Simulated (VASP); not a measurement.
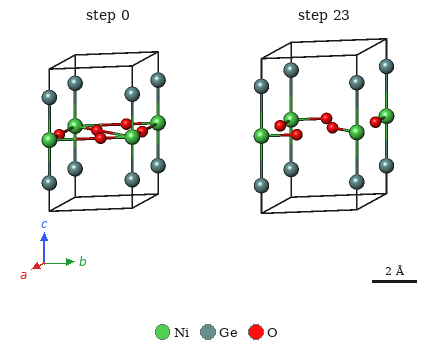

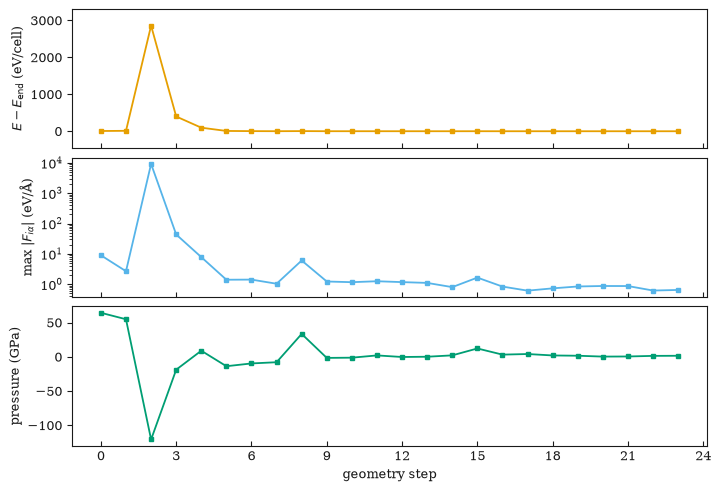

First and last geometry of a relaxation of solid NiGe₂O₃ (a generated structure, set up in P-62m), with the history of the run. The picture is a ball-and-stick view of the cell of the calculation, seen slightly off an axis.

The run lets cell and atoms move.

Method: Kohn-Sham DFT of a periodic cell, PBE, VASP PAW PBE potentials, recommended in VASP.

Input file:
```
PREC = Normal
ENCUT = 520
EDIFF = 1E-4
ISMEAR = 0
SIGMA = 0.15
LREAL = False
LASPH = True
NELM = 60
ALGO = Fast
ISIF = 3
LWAVE = False
LCHARG = False
ISPIN = 2
MAGMOM = 1 0 0 0 0 0
LORBIT = 11
LMAXMIX = 4
GGA = PE
IBRION = 2
NSW = 24
EDIFFG = -0.08
```

Run as
```bash
cat potpaw_PBE.64/Ni/POTCAR potpaw_PBE.64/Ge_d/POTCAR potpaw_PBE.64/O/POTCAR > POTCAR
mpirun -np 1 vasp_std > vasp.out
```

Read the history and describe the run.

The relaxation stopped without meeting its thresholds, so the last structure isn't shown to be converged. After 23 geometry steps the energy has fallen by 6.561 eV per cell of the calculation. Largest force component: 9 eV/Å at the start, 0.65 eV/Å at the end. Pressure: 64.42 GPa at the start and 1.62 GPa at the end. The largest moves relative to the cell, 1.10 Å, are those of O atoms. Largest moves by element: O 1.10 Å, Ge 0.14 Å. Ni stays in place. Cell: a = b 3.876 → 4.457 Å (+15.0 %), c 6.596 → 7.179 Å (+8.8 %). Volume +43.9 %. Among the contacts that change: Ni–O 1.479 → 2.805 Å, Ni–O 2.397 → 1.653 Å, Ge–Ni 1.984 → 2.303 Å, Ge–Ge 2.629 → 2.572 Å. Near contacts open, among them: Ni–O (1.48 → 2.80 Å). The space group stays P-62m (No. 189). At step 2 the optimiser overshot: the energy rose above the start, and later steps came back. The volume changes by over a tenth within one run on a fixed set of plane waves, so the end point should be relaxed again from the new cell.

| step | E − E(0), meV/atom | largest force component, eV/Å | pressure, GPa | volume, Å³/atom |
| --- | --- | --- | --- | --- |
| 0 | 0.00 | 9.0204 | 64.42 | 14.303 |
| 1 | 827.15 | 2.6908 | 54.96 | 29.771 |
| 2 | 475638.59 | 9216.6985 | -120.68 | 133.126 |
| 3 | 65487.67 | 43.6649 | -18.71 | 30.167 |
| 4 | 14993.19 | 7.8498 | 9.01 | 26.981 |
| 5 | 244.35 | 1.4120 | -13.64 | 26.971 |
| 6 | -521.19 | 1.4258 | -9.58 | 25.150 |
| 7 | -884.31 | 1.0421 | -7.82 | 21.723 |
| 8 | -417.87 | 6.0751 | 33.53 | 15.831 |
| 9 | -916.83 | 1.2343 | -1.49 | 20.301 |
| 10 | -957.75 | 1.1715 | -1.17 | 19.997 |
| 11 | -964.29 | 1.2594 | 2.14 | 19.342 |
| 12 | -992.46 | 1.1779 | -0.17 | 19.781 |
| 13 | -1010.60 | 1.1095 | 0.21 | 19.624 |
| 14 | -1048.41 | 0.8057 | 2.21 | 19.139 |
| 15 | -958.68 | 1.6584 | 12.28 | 18.098 |
| 16 | -1050.57 | 0.8401 | 3.29 | 18.996 |
| 17 | -1051.39 | 0.6166 | 4.17 | 18.853 |
| 18 | -1069.44 | 0.7342 | 2.08 | 19.401 |
| 19 | -1074.24 | 0.8463 | 1.67 | 19.687 |
| 20 | -1073.58 | 0.8778 | 0.41 | 20.265 |
| 21 | -1075.70 | 0.8742 | 0.58 | 19.928 |
| 22 | -1090.95 | 0.6215 | 1.45 | 20.361 |
| 23 | -1093.49 | 0.6506 | 1.62 | 20.586 |

Limits of the set-up: only the magnetic order of this start and cell was tried (total moment 0.0 μB per cell).

Run time: the PBE cell relaxation behind this (6 atoms in its input) lasted 17 min of wall time on one MPI rank of Intel Xeon Platinum 8488C (Sapphire Rapids). The host was shared with other jobs.
